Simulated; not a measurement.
# AsPb3N (built on the sites of a database entry of Ca3SbN): following an unstable mode, part 3 of 3

Which phase does AsPb3N (built on the sites of a database entry of Ca3SbN) fall into along its unstable mode, and how much energy does it gain?

DFT r2SCAN, scalar-relativistic, plane waves, PAW.

So far. Step 4 (The mode frozen in, largest atomic shift 0.6 Å): The run ends at a pressure of -0.02 GPa, with forces up to 1.1 eV/Å. Step 5 (Energy along the mode, all amplitudes (two of the runs …): The lowest of the steps tried is the last one, at 0.6 Å, 75.5 meV/atom below the parent; the bottom of the well need not coincide with a step.

The structure was built from a prototype and need not be the compound's stable phase.

## Step 7: The new phase in its own primitive cell (continued)

Step by step:

```
step  energy less that of the first step (eV)  largest force component (eV/Å)  pressure (GPa)  volume (Å³)
   1                                   0.0000                          0.0163           -0.03       158.03
   2                                  -0.0003                          0.0248            0.01       157.97
   3                                  -0.0004                          0.0078            0.01       157.79
   4                                  -0.0004                          0.0042           -0.01       157.90
   5                                  -0.0004                          0.0032            0.00       157.88
   6                                  -0.0004                          0.0001            0.00       157.87
  7*                                  -0.0004                          0.0001            0.00       157.87
```

Relaxation steps marked * repeat the geometry before them on a plane-wave basis chosen anew for their cell, so energy and pressure can jump there.

The run keeps the 8 symmetry operations that it works with, so distortions that break them were not tested.

```
conventional cell, symmetrised  before  after  change
                         a (Å)   4.817  4.825  +0.2 %
                         b (Å)   4.817  4.825  +0.2 %
                         c (Å)   6.811  6.781  -0.4 %
              volume (Å³/atom)   31.61  31.57  -0.1 %
```

Final coordinates:

```xyz
5
Lattice="4.8250 0.0000 0.0000 0.0000 4.8250 0.0000 0.0000 0.0000 6.7813" Properties=species:S:1:pos:R:3 pbc="T T T"
Pb    0.0000    2.4125    2.4500
Pb    2.4125    2.4125    0.0168
Pb    2.4125    0.0000    2.4500
As    2.4125    2.4125    4.1279
N     0.0000    0.0000    1.8277
```

This step gave:

```
pressure        : 2.20e-4 GPa
volume per atom : 31.57 Å³
```

The largest force component left is 0.075 meV/Å and the pressure is 0.000 GPa, within the tolerances set. The cell now holds 31.57 Å³/atom.

## Step 8: Modes of the new phase, k-mesh 8×8×6

A relaxed structure may still be a saddle point, so its zone-centre modes are computed. No field response is asked, since the mesh shows no gap.

Input file input.yaml:

```yaml
crystal:
  lattice:
    - [4.8249667811, 0.0, 0.0]
    - [0.0, 4.8249667811, 0.0]
    - [0.0, 0.0, 6.7813245262]
  atoms:
    - { symbol: Pb, position: [0.0, 0.5, 0.3612931101] }
    - { symbol: Pb, position: [0.5, 0.5, 0.0024837508] }
    - { symbol: Pb, position: [0.5, 0.0, 0.3612931101] }
    - { symbol: As, position: [0.5, 0.5, 0.6087110602] }
    - { symbol: "N", position: [0.0, 0.0, 0.2695129597] }
kpoints:
  mp_grid: { grid: [8, 8, 6] }
hamiltonian:
  xc: r2scan
scf:
  occupations: { method: methfessel_paxton, width: 0.2 }
output:
  eigenvalues: true
phonons:
  method: dfpt
```

The run is started by

```sh
> dft run input.yaml --threads 4 --pin off --max-ram 14336MiB --backend cpu --events-out ev --progress --plain --runs-dir out
```

Numbers of over 12 decimals in the logs are rounded to 6 here.

Output:

```text
[...]
Crystal: 5 atoms, lattice volume = 157.871 Å³
Basis set: ecut = 500 eV, 4001 PW (Γ), exchange–correlation on 180×180×250 points (125 copies of the dense FFT grid, shifted against one another)
Bands: 38, of which v1, the nominal top of the filled ones, is band 31 counted from 1 (30 counted from 0)
Symmetry: 8 space group operations
k-points: 196 of 384 (irreducible under 1 space group operation, time reversal used)
[...]
SCF iter   1: F=—  HF=-41008.333696 eV  |F-HF|=—  |Δ(HF+E_count)|=         —  Δρ=6.56e-3  dr2=7.36e-2  dr2_τ=2.22e-2  ethr=1.77e-3  ⟨swp⟩=7.1  Hψ=35379  notcnv=0
[...]
SCF iter  12: F=-41008.354952 eV  HF=-41008.354952 eV  |F-HF|=1.46e-11  |Δ(HF+E_count)|=  2.18e-11  S|Δr|=    0.00e0  Δρ=1.64e-8  dr2=3.74e-13  dr2_τ=1.73e-14  ethr=1.00e-12  ⟨swp⟩=6.0  Hψ=33513  notcnv=0
SCF 1 converged in 12 iterations: F = -41008.354952 eV  dr2 = 3.74e-13
[...]
DFPT response loops at Γ: preconditioner auto → none (partly filled bands, converged f_vac=0.176); β = 0.50; Broyden in place of MSR1
SCF converged after 12 iterations
[...]
Free energy (F): -41008.354952 eV
[...]
Internal energy: -41008.359784 eV  (E = F + TS)
E sigma→0 (E₀):  -41008.356160 eV
Entropy (-TS):   0.004831 eV (0.966 meV/atom)
Fermi energy:    6.874909 eV
[...]
--- Band table (eV; the first three rows and the last of 196) ---
  k-point 0: bands = [... 27 lower, 4.9453, 5.1880, 5.1880, 6.5262, 8.3931, 8.3931, 8.6423, 8.8587, ... 3 higher]
  k-point 1: bands = [... 27 lower, 4.8158, 5.1877, 5.1877, 6.3412, 8.0736, 8.0736, 8.5852, 8.7855, ... 3 higher]
  k-point 2: bands = [... 27 lower, 4.4078, 5.1868, 5.1868, 6.0151, 7.6403, 7.6403, 8.5974, 8.6533, ... 3 higher]
  k-point 195: bands = [... 27 lower, 4.6285, 5.0364, 6.1963, 7.1157, 7.1157, 8.8533, 8.8785, 8.8785, ... 3 higher]
[...]
k mesh reduced under 1 symmetry operation, with k and −k counted as one. Each operation leaves every solved perturbation unchanged. A smaller set is not considered because the functional reads the kinetic-energy density
  ASR residual: 8.304e-4 → 0.000e0 eV/Å²; symmetrization residual: 1.670e-5 eV/Å²
  ASR residual per site (eV/Å²): 3.96e-5 2.98e-5 3.96e-5 1.06e-4 8.30e-4
[...]
```

Elapsed: 28 min, on 4 threads of Arm Neoverse V1, shared host; peak memory 6 GiB; 1.8 h of CPU time.

This step gave:

- sum-rule residual before enforcement: 8.30e-4 eV/Å²
- point group: 4mm
- highest optical mode at the zone centre (no LO-TO term): 189 cm⁻¹
- lowest optical zone-centre mode: 20.25 cm⁻¹

Patterns of degenerate modes are one choice out of their space. Modes at Γ, with each element's share of the kinetic energy:

```
mode  frequency (cm⁻¹)  symmetry  Pb %  As %  N %
   1               0.0  acoustic    87    11    2
   2               0.0  acoustic    87    11    2
   3               0.0  acoustic    87    11    2
   4              20.2         E    77     1   22
   5              20.2         E    77     1   22
   6              43.8        B1   100     0    0
   7              58.2         E    25     0   74
   8              58.2         E    25     0   74
   9              79.2         E    57    41    2
  10              79.2         E    57    41    2
  11              86.8        A1    96     2    2
  12             124.3         E    53    47    0
  13             124.3         E    53    47    0
  14             171.8        A1    13    85    2
  15             189.0        A1     3     3   94
```

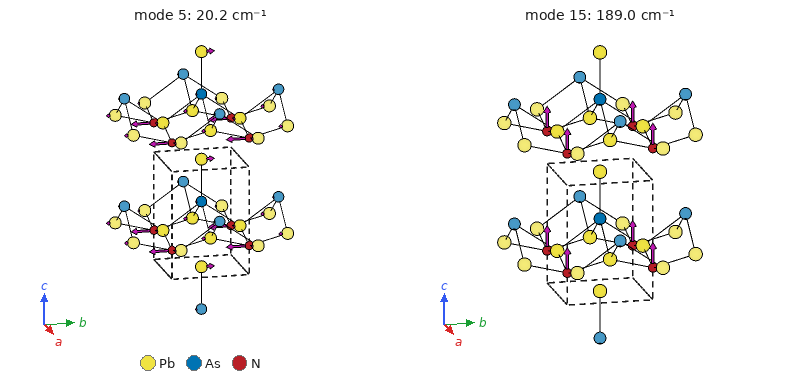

Displacement patterns of modes 5 and 15 at Γ; arrows are exaggerated. 1×1×2 cells are drawn. Some periodic images of atoms are drawn too.

Before it was imposed, the acoustic sum rule was missed by 8.3e-4 eV/Å². Small misses are needed for a sound result but don't prove that mesh and cutoff are converged. The lowest optical mode is real, 20.2 cm⁻¹.

## Step 9: Results

| Property | Result |
| --- | --- |
| unstable mode of the parent | q = (0, 0, 0), 200i cm⁻¹ |
| depth at the lowest point sampled | 75.5 meV/atom |
| largest atomic shift at that point | 0.6 Å |
| space group reached (within 0.01 Å) | P4mm |
| energy gained over the parent (first relaxation, on the mesh of the frozen mode) | 854 meV/atom |
| volume per atom, phase reached | 31.6 Å³ |
| lowest optical zone-centre mode, phase reached | 20.2 cm⁻¹ |
| highest optical mode at the zone centre (no LO-TO term), phase reached | 189 cm⁻¹ |

**Reading.** Along this mode the structure falls into P4mm, 854 meV/atom below the parent. At the parent's cell the well is 75.55 meV/atom deep on the steps tried, with its lowest point at a shift of 0.6 Å. That is the last step tried, so the steps alone don't bracket the bottom of the well. Relaxing atoms and cell changes the gain by +778.67 meV/atom against the lowest step (energies at zero smearing). Most of the total comes from this relaxation. The new phase has no imaginary mode at the zone centre of its cell; other wavevectors were not checked. Of the 2 patterns followed to their end from this parent, this one ends 47.1 meV/atom above the lowest, R3m. Each path keeps the symmetry of its pattern, so a lower phase may lie along a pattern not tried. With no gap, or one that is small against the smearing, the frequencies hang on the k mesh and the smearing, most of all near Kohn anomalies. Spin-orbit coupling is left out, which can matter for the heavy elements here. The starting cell was built on a prototype and not taken from a measurement, so the phase need not exist.

[Logs are printed without paths, hosts, clocks, repeated set-up lines and the standing remarks that a program may print on its own settings, such as how far it seeks lower states.]

[Hosts, paths, dates, database ids (printed as entryN), source tags and the programs' standing remarks are cut or masked in the printed files.]
